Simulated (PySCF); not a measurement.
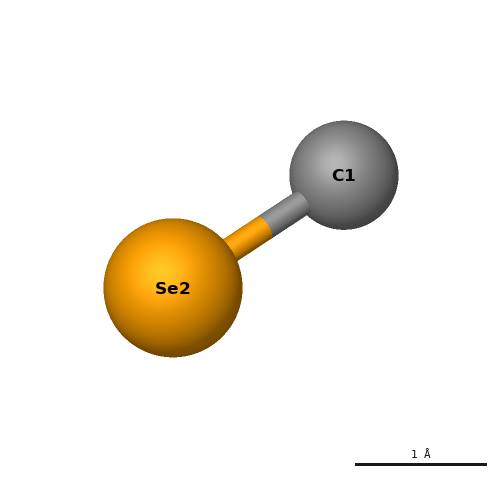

The atoms are numbered. The geometry was computed by an optimisation with PBE0-D3(BJ)/def2-SVP. No frequency run is at hand to confirm it as a minimum.

Which atoms are bonded, and how long are the bonds?

| bond | length (Å) |
| --- | --- |
| C1–Se2 | 1.672 |

The PBE0-D3(BJ)/def2-SVP geometry optimisation behind this (2 atoms in its input) took 3.5 s (wall time) on one thread of Arm Neoverse N1, with a peak memory of 0.24 GiB. The host was shared with other jobs, which can slow a run.
